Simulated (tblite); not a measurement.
Si3H8S2: geometry relaxation

The run: geometry relaxation of Si3H8S2. Method and program: GFN2-xTB geometry optimisation, gas phase (tblite 0.8.0).

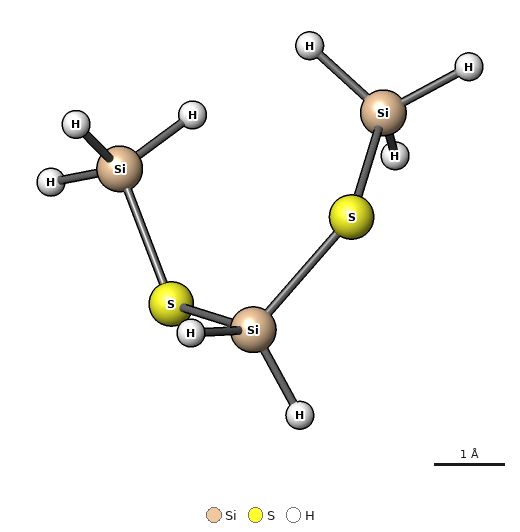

*The structure as given in the input (ball-and-stick view, seen at an oblique angle).*

Summary

- outcome: converged
- total energy: −431.9474 eV
- hardware: 1 CPU thread, shared host
- wall time: 4.6 s
- peak memory: 0.17 GiB

Input
```
{"job": {"kind": "relax", "xc": "GFN2-xTB", "basis": "xTB"}, "charge": 0, "multiplicity": 1}
Si     1.155655     1.302397     0.972926
S      0.976193    -0.561146    -0.117699
Si    -0.301351    -0.877540    -1.862549
S     -2.173920     0.154293    -1.556308
Si    -2.827058     0.990967     0.331594
H      0.014605     1.520764     1.732528
H      2.304147     1.230608     1.830199
H      1.351079     2.366511     0.028782
H      0.363492    -0.341571    -3.011939
H     -0.512162    -2.256737    -2.021798
H     -2.581440     0.075938     1.370464
H     -4.242465     1.245711     0.259631
H     -2.134784     2.216489     0.587171
```

The first line tells a small driver script what to run in tblite; the rest is the geometry in Å.

Run as:
```bash
OMP_NUM_THREADS=1 python <driver script> task.json out
```

Output
```
step      E/eV     max force
  0    -431.40254    1.849
  1    -431.53466    0.829
  2    -431.58983    0.447
  3    -431.62017    0.548
  4    -431.64911    0.578
  5    -431.67702    0.461
  6    -431.70274    0.359
  7    -431.72755    0.457
  8    -431.75211    0.503
  9    -431.77192    0.306
 10    -431.78130    0.204
 11    -431.78598    0.194
 12    -431.79004    0.257
 13    -431.79482    0.229
 14    -431.79947    0.208
 15    -431.80327    0.169
 16    -431.80594    0.125
 17    -431.80765    0.130
 18    -431.80893    0.090
 19    -431.81033    0.137
 20    -431.81253    0.195
 21    -431.81642    0.240
 22    -431.82203    0.227
 23    -431.82784    0.190
 24    -431.83163    0.128
 25    -431.83367    0.141
 26    -431.83693    0.175
 27    -431.84254    0.200
 28    -431.84833    0.188
 29    -431.85174    0.123
 30    -431.85375    0.117
 31    -431.85567    0.120
 32    -431.85931    0.214
 33    -431.86636    0.295
 34    -431.87606    0.269
 35    -431.88393    0.172
 36    -431.88752    0.184
 37    -431.88847    0.144
 38    -431.89006    0.091
 39    -431.89130    0.075
 40    -431.89299    0.069
 41    -431.89428    0.072
 42    -431.89526    0.065
 43    -431.89587    0.056
 44    -431.89634    0.037
 45    -431.89660    0.035
 46    -431.89670    0.025
 47    -431.89678    0.026
 48    -431.89691    0.043
 49    -431.89715    0.058
 50    -431.89752    0.072
 51    -431.89788    0.068
 52    -431.89811    0.038
 53    -431.89824    0.030
 54    -431.89839    0.042
 55    -431.89869    0.060
 56    -431.89923    0.090
 57    -431.89994    0.096
 58    -431.90050    0.061
 59    -431.90084    0.044
 60    -431.90116    0.060
 61    -431.90177    0.088
 62    -431.90305    0.145
 63    -431.90516    0.190
 64    -431.90734    0.158
 65    -431.90896    0.087
 66    -431.90981    0.072
 67    -431.91025    0.088
 68    -431.91125    0.116
 69    -431.91261    0.090
 70    -431.91363    0.170
 71    -431.91487    0.116
 72    -431.91584    0.054
 73    -431.91634    0.058
 74    -431.91681    0.058
 75    -431.91828    0.065
 76    -431.91890    0.073
 77    -431.91967    0.071
 78    -431.92023    0.051
 79    -431.92062    0.032
 80    -431.92075    0.036
 81    -431.92095    0.041
 82    -431.92120    0.036
 83    -431.92147    0.032
 84    -431.92174    0.034
 85    -431.92197    0.034
 86    -431.92213    0.026
 87    -431.92225    0.024
 88    -431.92237    0.031
 89    -431.92248    0.026
 90    -431.92259    0.026
 91    -431.92271    0.028
 92    -431.92285    0.032
 93    -431.92300    0.038
 94    -431.92313    0.031
 95    -431.92323    0.023
 96    -431.92331    0.021
 97    -431.92343    0.037
 98    -431.92363    0.057
 99    -431.92397    0.071
100    -431.92443    0.067
101    -431.92490    0.064
102    -431.92521    0.058
103    -431.92535    0.046
104    -431.92551    0.031
105    -431.92565    0.023
106    -431.92576    0.032
107    -431.92587    0.043
108    -431.92604    0.049
109    -431.92628    0.046
110    -431.92656    0.044
111    -431.92685    0.047
112    -431.92711    0.057
113    -431.92735    0.067
114    -431.92764    0.060
115    -431.92801    0.063
116    -431.92850    0.062
117    -431.92889    0.077
118    -431.92936    0.083
119    -431.92985    0.072
120    -431.93036    0.072
121    -431.93052    0.068
122    -431.93107    0.048
123    -431.93130    0.040
124    -431.93162    0.031
125    -431.93178    0.035
126    -431.93197    0.037
127    -431.93211    0.031
128    -431.93227    0.038
129    -431.93241    0.031
130    -431.93253    0.027
131    -431.93261    0.023
132    -431.93268    0.027
133    -431.93274    0.032
134    -431.93282    0.028
135    -431.93289    0.026
136    -431.93293    0.020
137    -431.93297    0.020
138    -431.93301    0.020
139    -431.93308    0.035
140    -431.93318    0.046
141    -431.93334    0.046
142    -431.93355    0.050
143    -431.93379    0.050
144    -431.93404    0.046
145    -431.93434    0.074
146    -431.93479    0.089
147    -431.93545    0.091
148    -431.93626    0.080
149    -431.93679    0.089
150    -431.93732    0.126
151    -431.93807    0.066
152    -431.93853    0.056
153    -431.93920    0.044
154    -431.93975    0.056
155    -431.94041    0.077
156    -431.94105    0.072
157    -431.94163    0.064
158    -431.94207    0.047
159    -431.94241    0.069
160    -431.94265    0.065
161    -431.94299    0.060
162    -431.94342    0.057
163    -431.94385    0.053
164    -431.94431    0.052
165    -431.94480    0.049
166    -431.94507    0.073
167    -431.94551    0.057
168    -431.94574    0.042
169    -431.94608    0.048
170    -431.94623    0.027
171    -431.94636    0.023
172    -431.94656    0.028
173    -431.94665    0.028
174    -431.94680    0.028
175    -431.94690    0.023
176    -431.94699    0.025
177    -431.94707    0.019
178    -431.94712    0.021
179    -431.94716    0.015
180    -431.94719    0.023
181    -431.94721    0.017
182    -431.94725    0.013
183    -431.94727    0.013
184    -431.94729    0.013
185    -431.94730    0.012
186    -431.94732    0.010
187    -431.94734    0.009
188    -431.94735    0.010
189    -431.94736    0.010
190    -431.94737    0.010
191    -431.94738    0.010
192    -431.94739    0.012
193    -431.94741    0.012
194    -431.94743    0.008
```

Trajectory as extended XYZ (Å, eV, eV/Å), 17 of the 26 frames kept, from step=0 to step=194
```
13
Properties=species:S:1:pos:R:3:forces:R:3 step=0 energy=-431.40254
Si    1.1557    1.3024    0.9729    0.8530  -0.3400  -1.1220
S     0.9762   -0.5611   -0.1177    0.1710  -0.3390   0.0340
Si   -0.3014   -0.8775   -1.8625    0.0940   1.4480   1.1470
S    -2.1739    0.1543   -1.5563   -0.3060   0.0570  -0.3530
Si   -2.8271    0.9910    0.3316   -0.0100   0.1390  -0.6130
H     0.0146    1.5208    1.7325   -1.4860   0.1520   0.9400
H     2.3041    1.2306    1.8302    0.3870  -0.3220   0.1430
H     1.3511    2.3665    0.0288    0.0240   0.3110  -0.4150
H     0.3635   -0.3416   -3.0119    0.1160   0.3640  -0.3350
H    -0.5122   -2.2567   -2.0218   -0.2080  -1.0770   0.1330
H    -2.5814    0.0759    1.3705    0.3060  -0.8900   0.8220
H    -4.2425    1.2457    0.2596   -0.2890  -0.0440  -0.3270
H    -2.1348    2.2165    0.5872    0.3480   0.5420  -0.0540
13
Properties=species:S:1:pos:R:3:forces:R:3 step=16 energy=-431.80594
Si    1.1621    1.2868    0.9130    0.0170  -0.0510  -0.0620
S     1.0215   -0.6417   -0.0345    0.0090   0.0100   0.0970
Si   -0.3146   -0.7405   -1.7098    0.0010   0.0710   0.1030
S    -2.2279    0.2202   -1.6236   -0.0860   0.0670  -0.0050
Si   -2.8061    0.9642    0.3134    0.0100  -0.0050  -0.0440
H    -0.0411    1.4725    1.7136    0.0260   0.0090   0.0420
H     2.3478    1.0940    1.7299    0.0010   0.0540  -0.0290
H     1.2909    2.3334   -0.0942    0.0040  -0.0530  -0.0010
H     0.3020   -0.1234   -2.8662    0.0690   0.0090  -0.0360
H    -0.5450   -2.1661   -1.7706   -0.0170  -0.0890  -0.0650
H    -2.4773   -0.0132    1.3426    0.0020  -0.0010  -0.0410
H    -4.2320    1.1607    0.1175    0.0160  -0.0190   0.0390
H    -2.0884    2.2199    0.5119   -0.0530  -0.0020   0.0030
13
Properties=species:S:1:pos:R:3:forces:R:3 step=24 energy=-431.83163
Si    1.1799    1.2478    0.8980    0.0230   0.0930   0.0300
S     0.9582   -0.7228    0.0676   -0.0740   0.0690   0.0780
Si   -0.3329   -0.7096   -1.6503    0.0160  -0.0160  -0.0760
S    -2.2394    0.2884   -1.6938    0.0590   0.0160   0.0940
Si   -2.8190    0.9617    0.2636   -0.0400   0.0200   0.1110
H     0.0240    1.4834    1.7535   -0.0120   0.0100   0.0100
H     2.4067    1.1750    1.6735    0.0060  -0.0630  -0.0500
H     1.2648    2.2377   -0.1683   -0.0270  -0.0540  -0.0370
H     0.3637   -0.0691   -2.7498    0.0640   0.0040  -0.0130
H    -0.5707   -2.1318   -1.7866   -0.0430  -0.0220  -0.0430
H    -2.4296   -0.0357    1.2486    0.0370  -0.0420  -0.0090
H    -4.2607    1.1059    0.1729   -0.0050  -0.0150  -0.0570
H    -2.1530    2.2358    0.5142   -0.0060   0.0000  -0.0380
13
Properties=species:S:1:pos:R:3:forces:R:3 step=40 energy=-431.89299
Si    1.1542    1.2286    0.8635    0.0150   0.0330   0.0360
S     0.6154   -0.7850    0.3294    0.0120   0.0150  -0.0350
Si   -0.3052   -0.6672   -1.6103   -0.0470   0.0030  -0.0070
S    -2.1234    0.4678   -1.7160    0.0170   0.0170   0.0210
Si   -2.8175    0.9266    0.2761   -0.0240   0.0380  -0.0110
H     0.1697    1.6761    1.8435    0.0230   0.0020  -0.0340
H     2.4897    1.1310    1.4301   -0.0110  -0.0380  -0.0130
H     1.1345    2.0392   -0.3461   -0.0150   0.0110  -0.0040
H     0.5975   -0.0044   -2.5382   -0.0190  -0.0460   0.0470
H    -0.6368   -2.0488   -1.8959    0.0530   0.0020  -0.0030
H    -2.3227   -0.0874    1.1954   -0.0170   0.0280  -0.0240
H    -4.2642    0.9301    0.1444    0.0010  -0.0350  -0.0150
H    -2.2994    2.2602    0.5671    0.0130  -0.0290   0.0400
13
Properties=species:S:1:pos:R:3:forces:R:3 step=48 energy=-431.89691
Si    1.1562    1.2330    0.8584   -0.0020   0.0040   0.0170
S     0.6009   -0.7800    0.3357    0.0010   0.0090  -0.0010
Si   -0.3148   -0.6675   -1.6046    0.0060  -0.0010   0.0020
S    -2.1159    0.4909   -1.7154    0.0200  -0.0020  -0.0030
Si   -2.8240    0.9329    0.2754   -0.0070   0.0040  -0.0060
H     0.1814    1.6967    1.8411    0.0330  -0.0090  -0.0260
H     2.4943    1.1063    1.4128   -0.0170  -0.0010  -0.0140
H     1.1214    2.0391   -0.3547    0.0100   0.0060   0.0100
H     0.6068   -0.0151   -2.5179   -0.0100  -0.0060   0.0010
H    -0.6198   -2.0522   -1.9024   -0.0020   0.0060   0.0100
H    -2.3255   -0.0805    1.1899   -0.0050  -0.0200   0.0030
H    -4.2685    0.9061    0.1307   -0.0080   0.0080  -0.0070
H    -2.3006    2.2569    0.5941   -0.0210   0.0040   0.0150
13
Properties=species:S:1:pos:R:3:forces:R:3 step=64 energy=-431.90734
Si    1.2663    1.2501    0.8230   -0.0180   0.1150   0.1060
S     0.6125   -0.7450    0.3852   -0.0260  -0.0590  -0.0460
Si   -0.3099   -0.6338   -1.5525   -0.0170  -0.0670   0.0380
S    -1.9930    0.6848   -1.6821   -0.0330   0.0400   0.0710
Si   -2.9375    0.8928    0.2614    0.0710   0.0010  -0.1110
H     0.3415    1.7593    1.8341    0.0660  -0.0090  -0.0520
H     2.6262    1.0924    1.3132   -0.0240   0.0010   0.0100
H     1.2130    2.0423   -0.3964   -0.0040   0.0050  -0.0230
H     0.6374   -0.0967   -2.5117   -0.0210  -0.0020   0.0100
H    -0.7169   -2.0096   -1.7665   -0.0190   0.0320  -0.0190
H    -2.4858   -0.2000    1.1041   -0.0020  -0.0350   0.0210
H    -4.3604    0.8401   -0.0392    0.0520   0.0080   0.0070
H    -2.5015    2.1899    0.7704   -0.0250  -0.0310  -0.0120
13
Properties=species:S:1:pos:R:3:forces:R:3 step=72 energy=-431.91584
Si    1.3661    1.2811    0.7916   -0.0100   0.0140   0.0360
S     0.6229   -0.7068    0.4372    0.0130  -0.0340  -0.0070
Si   -0.3185   -0.5990   -1.4838   -0.0430  -0.0200  -0.0040
S    -1.8705    0.8751   -1.6092    0.0240  -0.0070  -0.0150
Si   -3.0096    0.8398    0.2258    0.0010  -0.0100   0.0020
H     0.5012    1.8219    1.8318    0.0160   0.0510  -0.0110
H     2.7358    1.0770    1.2314    0.0080   0.0160   0.0130
H     1.2877    2.0350   -0.4513   -0.0010   0.0050   0.0190
H     0.6358   -0.1659   -2.4861   -0.0130  -0.0010   0.0000
H    -0.8475   -1.9374   -1.6450   -0.0340  -0.0090  -0.0230
H    -2.6279   -0.3189    1.0150    0.0400  -0.0240  -0.0110
H    -4.3944    0.7723   -0.2099   -0.0080   0.0080  -0.0180
H    -2.6891    2.0926    0.8953    0.0080   0.0110   0.0170
13
Properties=species:S:1:pos:R:3:forces:R:3 step=88 energy=-431.92237
Si    1.4580    1.3118    0.7847   -0.0120  -0.0080  -0.0080
S     0.6942   -0.6778    0.4402    0.0020  -0.0020   0.0100
Si   -0.3472   -0.5812   -1.4300   -0.0180   0.0120   0.0130
S    -1.7742    1.0161   -1.5242    0.0090   0.0210  -0.0160
Si   -3.0663    0.7952    0.1886    0.0140  -0.0270   0.0090
H     0.6175    1.8981    1.8198   -0.0120   0.0020   0.0000
H     2.8252    1.0903    1.2247    0.0010  -0.0010   0.0070
H     1.3825    2.0539   -0.4639    0.0060   0.0030  -0.0080
H     0.5695   -0.2616   -2.5049    0.0110   0.0020  -0.0160
H    -1.0098   -1.8663   -1.5175   -0.0020  -0.0130   0.0060
H    -2.7129   -0.4320    0.8839    0.0140  -0.0160   0.0010
H    -4.4072    0.7463   -0.3688   -0.0240   0.0040  -0.0080
H    -2.8374    1.9738    1.0104    0.0130   0.0230   0.0090
13
Properties=species:S:1:pos:R:3:forces:R:3 step=96 energy=-431.92331
Si    1.4392    1.3105    0.7873    0.0010   0.0020  -0.0050
S     0.6824   -0.6791    0.4394   -0.0100   0.0020  -0.0100
Si   -0.3514   -0.5773   -1.4361   -0.0050  -0.0120  -0.0020
S    -1.7800    1.0181   -1.5387    0.0190  -0.0070  -0.0040
Si   -3.0489    0.7935    0.1918    0.0180  -0.0010   0.0020
H     0.5900    1.9036    1.8112   -0.0160   0.0000   0.0020
H     2.8004    1.0850    1.2424    0.0080   0.0080   0.0090
H     1.3760    2.0489   -0.4643    0.0100   0.0040  -0.0070
H     0.5665   -0.2634   -2.5129    0.0030   0.0010   0.0070
H    -1.0069   -1.8675   -1.5152   -0.0090   0.0030  -0.0070
H    -2.6718   -0.4302    0.8824   -0.0160  -0.0030  -0.0080
H    -4.3972    0.7492   -0.3507   -0.0050  -0.0110   0.0110
H    -2.8063    1.9753    1.0064    0.0030   0.0130   0.0120
13
Properties=species:S:1:pos:R:3:forces:R:3 step=112 energy=-431.92711
Si    1.3623    1.3198    0.7949   -0.0070   0.0110   0.0210
S     0.7076   -0.6900    0.3636    0.0110  -0.0160   0.0100
Si   -0.3606   -0.6076   -1.4933    0.0280  -0.0120  -0.0100
S    -1.7912    0.9872   -1.5801    0.0090  -0.0090  -0.0170
Si   -2.9638    0.8115    0.2207   -0.0410   0.0160   0.0360
H     0.3935    1.8814    1.7290   -0.0060  -0.0050  -0.0140
H     2.6700    1.1220    1.3976   -0.0130   0.0010  -0.0070
H     1.4152    2.0802   -0.4440    0.0050  -0.0190  -0.0190
H     0.5524   -0.3081   -2.5795   -0.0250   0.0110   0.0040
H    -1.0178   -1.8996   -1.5584    0.0070   0.0330   0.0040
H    -2.5799   -0.4136    0.9030   -0.0030  -0.0220   0.0020
H    -4.3496    0.7915   -0.2224    0.0320  -0.0030  -0.0130
H    -2.6462    1.9921    1.0118    0.0030   0.0150   0.0030
13
Properties=species:S:1:pos:R:3:forces:R:3 step=128 energy=-431.93227
Si    1.3365    1.3222    0.7643    0.0010   0.0080   0.0090
S     0.8299   -0.7227    0.2983   -0.0120   0.0130   0.0040
Si   -0.3475   -0.6090   -1.4881    0.0120  -0.0180  -0.0310
S    -1.7219    1.0377   -1.5112    0.0000   0.0040   0.0090
Si   -2.9350    0.8107    0.2565   -0.0150  -0.0030  -0.0090
H     0.2338    1.8597    1.5535    0.0130   0.0000  -0.0050
H     2.5654    1.1823    1.5248   -0.0050  -0.0020   0.0110
H     1.5143    2.0565   -0.4788    0.0100  -0.0080  -0.0100
H     0.5063   -0.3355   -2.6284   -0.0230  -0.0090   0.0120
H    -1.0688   -1.8675   -1.5112    0.0210   0.0150  -0.0070
H    -2.6034   -0.4605    0.8812    0.0060  -0.0040   0.0100
H    -4.3045    0.8478   -0.2286   -0.0120  -0.0010  -0.0020
H    -2.6131    1.9450    1.1107    0.0050   0.0060   0.0080
13
Properties=species:S:1:pos:R:3:forces:R:3 step=136 energy=-431.93293
Si    1.3403    1.3258    0.7603    0.0040  -0.0090  -0.0100
S     0.8358   -0.7210    0.2935    0.0090   0.0140   0.0100
Si   -0.3460   -0.6088   -1.4890    0.0020  -0.0010  -0.0110
S    -1.7081    1.0488   -1.4926   -0.0160   0.0000  -0.0060
Si   -2.9398    0.8087    0.2606    0.0000  -0.0070  -0.0010
H     0.2293    1.8679    1.5326   -0.0050   0.0100  -0.0040
H     2.5536    1.1882    1.5454    0.0030  -0.0080   0.0040
H     1.5391    2.0479   -0.4874    0.0100  -0.0050   0.0060
H     0.4917   -0.3427   -2.6418    0.0000   0.0060   0.0070
H    -1.0658   -1.8668   -1.5103   -0.0040   0.0010   0.0000
H    -2.6124   -0.4667    0.8800   -0.0010  -0.0020   0.0020
H    -4.3057    0.8512   -0.2361    0.0030  -0.0010   0.0030
H    -2.6199    1.9343    1.1278   -0.0060   0.0020   0.0000
13
Properties=species:S:1:pos:R:3:forces:R:3 step=152 energy=-431.93853
Si    1.3998    1.3181    0.7321    0.0180   0.0170   0.0220
S     0.7479   -0.6995    0.3479   -0.0220  -0.0090   0.0030
Si   -0.3602   -0.5624   -1.4833    0.0140  -0.0040   0.0100
S    -1.7910    1.0329   -1.4910   -0.0220  -0.0010   0.0520
Si   -2.9940    0.7723    0.2850    0.0020  -0.0040  -0.0150
H     0.2958    2.0343    1.3625    0.0080  -0.0190  -0.0330
H     2.5206    1.1273    1.6382   -0.0270  -0.0010  -0.0320
H     1.7726    1.9060   -0.5470    0.0150   0.0170   0.0250
H     0.5200   -0.2177   -2.5822    0.0000   0.0020   0.0000
H    -1.0188   -1.8495   -1.5801   -0.0050  -0.0050   0.0040
H    -2.6331   -0.4815    0.9284    0.0160  -0.0090  -0.0260
H    -4.3610    0.7719   -0.2092   -0.0100  -0.0010   0.0040
H    -2.7066    1.9144    1.1418    0.0120   0.0150  -0.0130
13
Properties=species:S:1:pos:R:3:forces:R:3 step=160 energy=-431.94265
Si    1.4363    1.3228    0.7064    0.0110  -0.0210   0.0140
S     0.7023   -0.6718    0.3743   -0.0300  -0.0450  -0.0360
Si   -0.3816   -0.5246   -1.4716    0.0430  -0.0190  -0.0020
S    -1.8295    1.0541   -1.4650   -0.0050  -0.0010  -0.0190
Si   -3.0242    0.7423    0.3058    0.0150  -0.0010  -0.0230
H     0.3162    2.1316    1.1676    0.0030   0.0200   0.0020
H     2.4482    1.1036    1.7236   -0.0040   0.0240   0.0190
H     1.9811    1.8094   -0.5514    0.0160   0.0310  -0.0220
H     0.5084   -0.1555   -2.5561   -0.0190  -0.0030   0.0230
H    -1.0147   -1.8238   -1.5882   -0.0100   0.0180  -0.0020
H    -2.6188   -0.5179    0.9053   -0.0070  -0.0240   0.0210
H    -4.3951    0.7187   -0.1782    0.0040   0.0110   0.0140
H    -2.7367    1.8777    1.1707   -0.0180   0.0110   0.0120
13
Properties=species:S:1:pos:R:3:forces:R:3 step=176 energy=-431.94699
Si    1.4511    1.3250    0.6796    0.0030   0.0080   0.0230
S     0.6978   -0.6634    0.3399    0.0030   0.0100  -0.0010
Si   -0.3952   -0.5060   -1.4983    0.0120  -0.0060   0.0040
S    -1.8889    1.0281   -1.4616   -0.0060   0.0100  -0.0060
Si   -3.0205    0.7142    0.3506    0.0040  -0.0020   0.0010
H     0.3121    2.2102    0.8897    0.0160  -0.0090  -0.0100
H     2.2522    1.1445    1.8777   -0.0100   0.0030  -0.0120
H     2.2348    1.7187   -0.4842   -0.0110  -0.0050   0.0020
H     0.4772   -0.0980   -2.5812   -0.0010  -0.0010   0.0020
H    -1.0064   -1.8134   -1.6277   -0.0040  -0.0100  -0.0080
H    -2.6088   -0.5508    0.9397   -0.0070   0.0120  -0.0080
H    -4.4061    0.7083   -0.0898    0.0030  -0.0010   0.0070
H    -2.7074    1.8494    1.2086   -0.0020  -0.0090   0.0050
13
Properties=species:S:1:pos:R:3:forces:R:3 step=184 energy=-431.94729
Si    1.4549    1.3288    0.6744   -0.0090  -0.0030   0.0090
S     0.6944   -0.6567    0.3337    0.0000   0.0010   0.0040
Si   -0.4007   -0.5022   -1.5032    0.0060  -0.0010  -0.0020
S    -1.8989    1.0285   -1.4592   -0.0060  -0.0010  -0.0030
Si   -3.0183    0.7079    0.3594   -0.0040   0.0020   0.0050
H     0.3208    2.2324    0.8166    0.0050  -0.0030  -0.0030
H     2.1979    1.1568    1.9095    0.0020   0.0050   0.0000
H     2.2922    1.6911   -0.4612    0.0000   0.0000  -0.0060
H     0.4680   -0.0872   -2.5865    0.0000  -0.0020   0.0010
H    -1.0060   -1.8126   -1.6367    0.0000   0.0050  -0.0020
H    -2.6049   -0.5598    0.9394    0.0000  -0.0050  -0.0030
H    -4.4078    0.7038   -0.0677    0.0010   0.0020  -0.0020
H    -2.6996    1.8358    1.2246    0.0030  -0.0010   0.0020
13
Properties=species:S:1:pos:R:3:forces:R:3 step=194 energy=-431.94743
Si    1.4578    1.3268    0.6719    0.0000  -0.0010   0.0040
S     0.6817   -0.6546    0.3450   -0.0030   0.0020  -0.0020
Si   -0.4005   -0.4957   -1.4999   -0.0010   0.0020   0.0060
S    -1.9047    1.0298   -1.4580    0.0050  -0.0030  -0.0050
Si   -3.0217    0.7044    0.3614   -0.0020  -0.0010   0.0030
H     0.3318    2.2426    0.7972    0.0010  -0.0010   0.0030
H     2.1961    1.1633    1.9112   -0.0030   0.0030  -0.0050
H     2.3006    1.6685   -0.4662    0.0040   0.0020  -0.0030
H     0.4757   -0.0768   -2.5753    0.0000   0.0020  -0.0020
H    -1.0035   -1.8058   -1.6439    0.0000  -0.0030   0.0000
H    -2.6075   -0.5660    0.9348   -0.0010  -0.0030   0.0000
H    -4.4110    0.7007   -0.0658   -0.0040   0.0050  -0.0010
H    -2.7028    1.8294    1.2305    0.0040  -0.0030   0.0000
```

Hardware: one thread of Arm Neoverse V1. The machine was shared with other jobs.
